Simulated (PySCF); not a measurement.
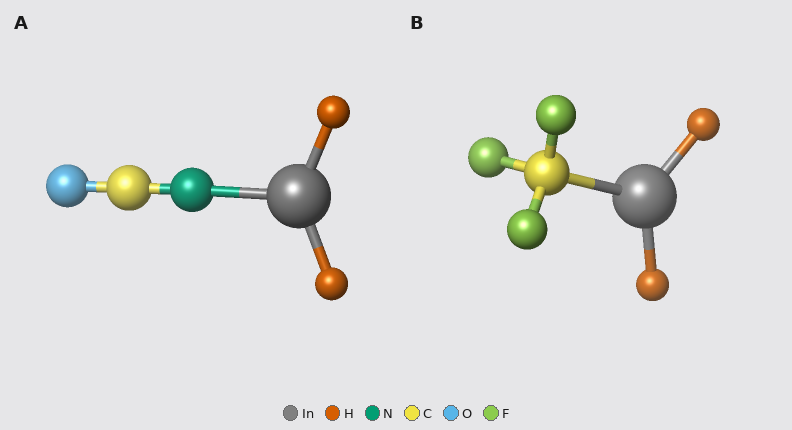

Two related species, optimised with PBE0-D3(BJ)/def2-SVP; properties computed with PySCF 2.14.0. Both: charge 0, singlet.

What are A and B?

A is InH2(NCO), B is InH2(CF3).

Compare them. With B3LYP/def2-SVPD, core potentials on In: dipole moment (D), HOMO–LUMO gap (eV), HOMO energy (Kohn–Sham orbital) (eV), lowest vertical singlet excitation (eV), mean static polarisability (bohr³). With PBE0-D3(BJ)/def2-SVP: mean In–H length (Å).

```csv
quantity,A,B
dipole moment (D),4.38,2.56
HOMO–LUMO gap (eV),5.17,5.43
HOMO energy (Kohn–Sham orbital) (eV),−7.64,−8.06
lowest vertical singlet excitation (eV),4.18,4.40
mean static polarisability (bohr³),59.0,53.8
mean In–H length (Å),1.710,1.724
```

Each is one conformer, and no frequency run is at hand to confirm it as a minimum.

Wall times with 6 to 7 atoms in the input: PBE0-D3(BJ)/def2-SVP geometry optimisation (2 runs), 11 to 59 s each; TDDFT B3LYP/def2-SVPD (2 runs), 28 to 73 s each. They ran on one thread (processor not recorded). The times give a sense of scale, and aren't a controlled comparison.
